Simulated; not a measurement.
## Electronic structure of CH5Si···CH3···NH3···HF in real space

```xyz
17

Si   -0.7017    0.0588   -0.0819
C     0.4371   -1.1263   -1.5838
H    -1.4953   -1.1006    0.4377
H    -1.4647    0.5160   -1.2874
C    -1.0399    1.5041    1.0864
H     1.5975    0.1865    0.9571
N     0.8815   -0.5175    1.1182
H     0.8495    0.1449   -1.2372
F     1.1340    1.1906   -0.8641
H     1.3964   -1.6409   -1.4570
H     0.3020   -0.8681   -2.6366
H    -0.3442   -1.8530   -1.3503
H    -2.1089    1.7265    1.0134
H    -0.4949    2.3936    0.7646
H    -0.8144    1.3243    2.1420
H     1.2586   -1.4288    0.8853
H     0.6074   -0.5100    2.0939
```

A transition-state structure; geometry: PBE0-D4/def2-TZVP.

The calculation used an electronic-structure code, RKS PBE0-D4/def2-TZVPP.

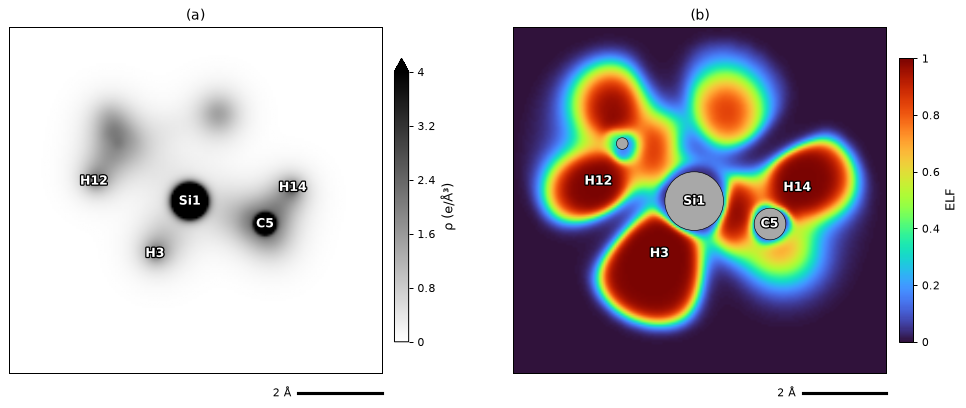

Figure 1. (a) total electron density; (b) electron localisation function on the plane of atoms H3, Si1 and C5. Grey discs cover the atomic cores in the ELF map.

**Describe what can be read from this map.**

The plane passes through Si, H and C nuclei. C–Si (1.89 Å): ρ is about 0.96 e/Å³ halfway; the ELF peaks at about 0.95 between the atoms (a shared electron pair). C–H (1.09 Å): ρ at the midpoint is about 2 e/Å³; the ELF climbs to about 1 towards the hydrogen, as it does in any bond to H: a covalent bond by its length. Si–H (1.50 Å): ρ at the midpoint is about 0.8 e/Å³; the ELF climbs to about 1 towards the hydrogen. The ELF also peaks beside F9, away from the bonds: lone-pair regions.

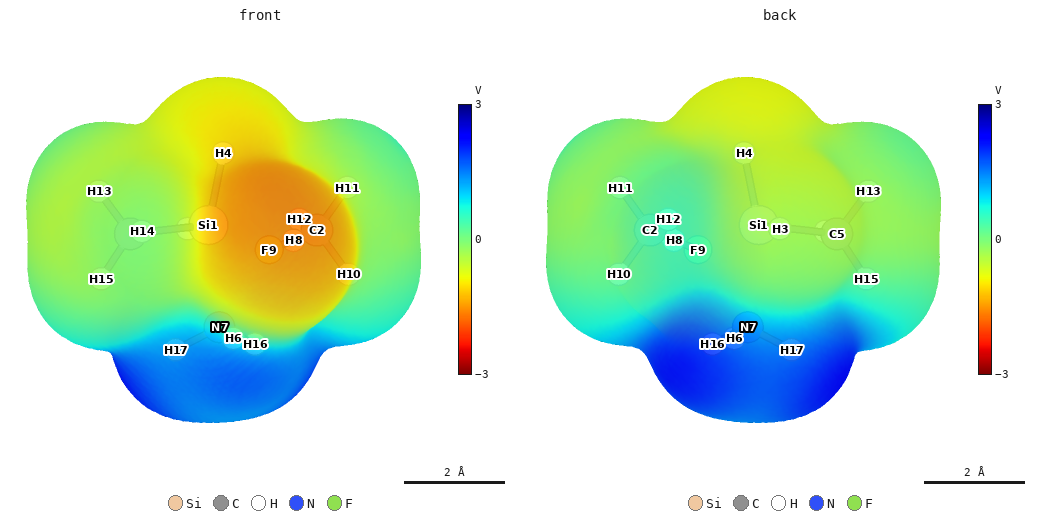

Figure 2. The molecular electrostatic potential painted on the density surface at 0.001 e/bohr³, seen from the front and from behind; red is negative and blue positive.

**Where is the surface potential most negative and most positive?**

The most negative region (about −1.6 V) lies over F9, the most positive (about +2.2 V) over H16 and H17.

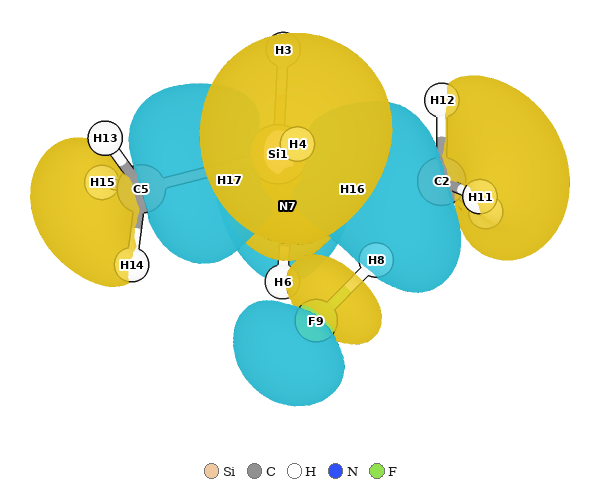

Figure 3. The HOMO at ±0.06 Å⁻³ᐟ² (yellow and cyan are the two phases), seen from one side.

**Describe this orbital and give its energy.**

By Hirshfeld shares it lies mainly on C2 (about 20 %), H4 (about 20 %), Si1 (about 20 %), C5 (about 10 %) and F9 (about 10 %). Its energy is −7.04 eV.

Cost: the PBE0-D4/def2-TZVPP run behind this (17 atoms in its input) took 2 s of wall time on one NVIDIA H100 GPU, with 4 threads of AMD EPYC 7R13. Command: `dft run in.yaml --threads 4 --pin off --events-out ev --progress --plain --max-ram 46080MiB --backend cuda --devices 0, --max-vram 37GiB`. The host and GPU were shared with other jobs. The program was a development build.
